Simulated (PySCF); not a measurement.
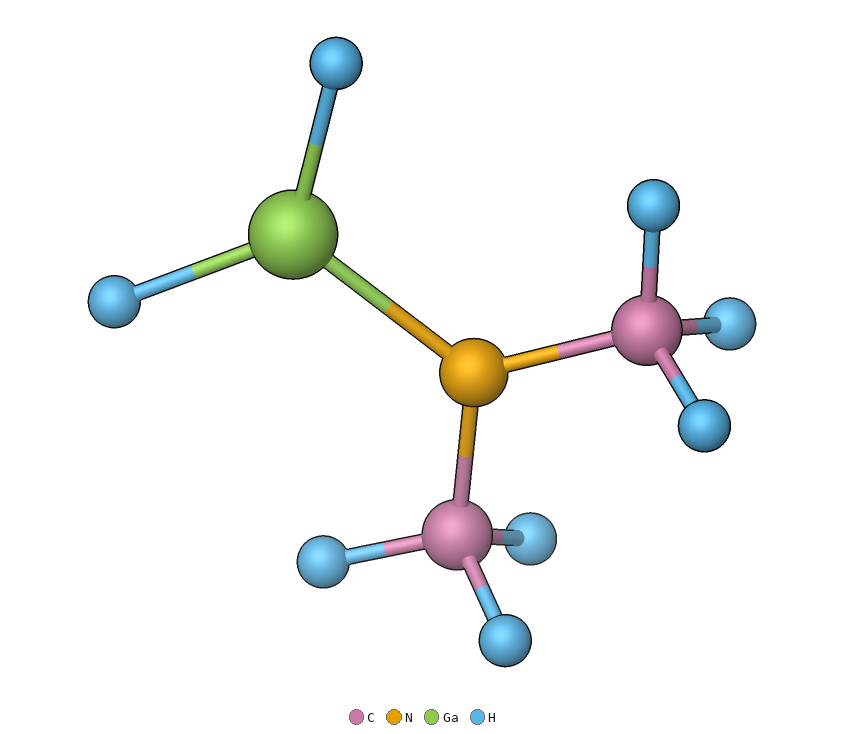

The computed structure is the end point of a PBE0-D3(BJ)/def2-SVP optimisation. No frequency run is at hand to confirm it as a minimum. Properties computed with ωB97X-D/def2-SVPD, gas phase (PySCF 2.14.0). Excitations: vertical, linear response.

Give the mean static polarisability at this level.

Answer. 66.6 bohr³.

Give the HOMO energy (Kohn–Sham orbital) at this level.

Answer. −8.19 eV.

Estimate the brightest of the 10 lowest singlets.

Answer. 8.22 eV.

Give the lowest vertical singlet excitation at this level.

Answer. 5.00 eV.

Cost: the TDDFT wB97X-D/def2-SVPD run behind this (12 atoms in its input) took 34 s on one thread (processor not recorded).
